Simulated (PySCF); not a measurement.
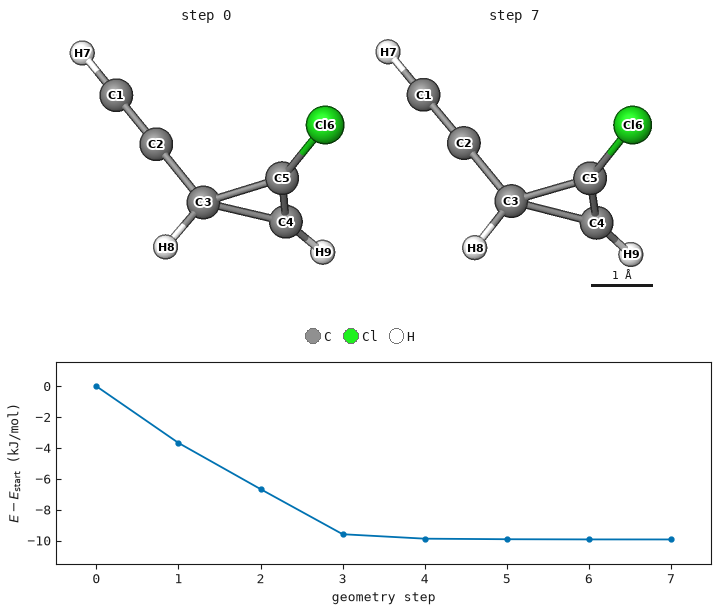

First and last geometry of a relaxation of C₅H₃Cl, with the history of the run. A ball-and-stick model, seen from a free direction.

The start comes from GFN2-xTB. Its atoms were then displaced at random by about 0.01 Å.

These are results of PySCF 2.14.0, density-fitted response routines, PBE0-D3(BJ)/def2-SVP geometry optimisation, gas phase, not measurements. 

### Read the history and describe the run.

It converged. C4 moves most after the best rigid fit: 0.052 Å. By element the largest moves are C 0.052 Å, H 0.048 Å, Cl 0.009 Å. Near-neighbour distances that change, for instance: C3–C4 1.483 → 1.527 Å, C1–H7 1.035 → 1.074 Å, C1–C2 1.227 → 1.212 Å, C3–H8 1.087 → 1.102 Å. Bond angles that change, for instance: C5–C4–H9 148.2° → 153.2°, C4–C3–H8 122.1° → 118.5°, C3–C4–H9 147.1° → 143.5°. The energy falls by 9.92 kJ/mol in 7 geometry steps.

```tsv
step	E − E(0), kJ/mol
0	0.00
1	-3.67
2	-6.66
3	-9.58
4	-9.87
5	-9.91
6	-9.92
7	-9.92
```

The PBE0-D3(BJ)/def2-SVP geometry optimisation behind this (9 atoms in its input) took 29 s on one thread of Arm Neoverse V1, with a peak memory of 0.42 GiB. The host was shared with other jobs.
